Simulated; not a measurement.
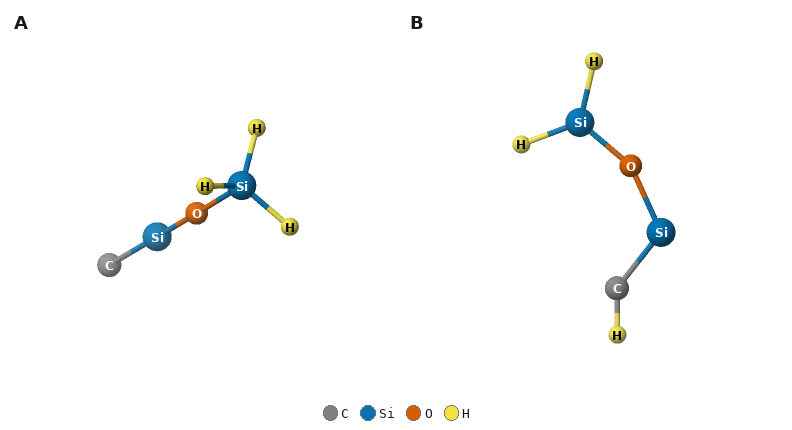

2 stationary structures of one formula. Charge +1, singlet. Geometries: PBE0-D4/def2-TZVP. Electronic energies: ωB97M-V/def2-TZVPP, without zero-point energy. No frequency run is at hand to confirm each as a minimum. Each is one conformer, not always the lowest.

Which is lowest in energy, and by how much?

Answer. B is lowest; A lies 54.9 kcal/mol above it.

Give E(B) − E(A) in kcal/mol at these levels too: PBE0-D4/def2-TZVPP; PBE-D4/def2-TZVPP; ωB97M-V/def2-TZVPP; RHF-CCSD(T) (frozen core)/def2-TZVPP; r2SCAN-D4/def2-TZVPP; PBE0-D4/def2-TZVP; B3LYP-D4/def2-TZVPP.

```tsv
level	E(B) − E(A) (kcal/mol)
PBE0-D4/def2-TZVPP	−59.3
PBE-D4/def2-TZVPP	−61.3
ωB97M-V/def2-TZVPP	−54.9
RHF-CCSD(T) (frozen core)/def2-TZVPP	−57.3
r2SCAN-D4/def2-TZVPP	−60.8
PBE0-D4/def2-TZVP	−59.0
B3LYP-D4/def2-TZVPP	−57.9
```

Time and hardware: 14 timed runs behind this (inputs of 7 atoms) needed 2.8 s to 4.1 min of wall time each (median 25 s), on 2 threads of Arm Neoverse V2. The hosts were shared, so the times are rough. The program was a development build.
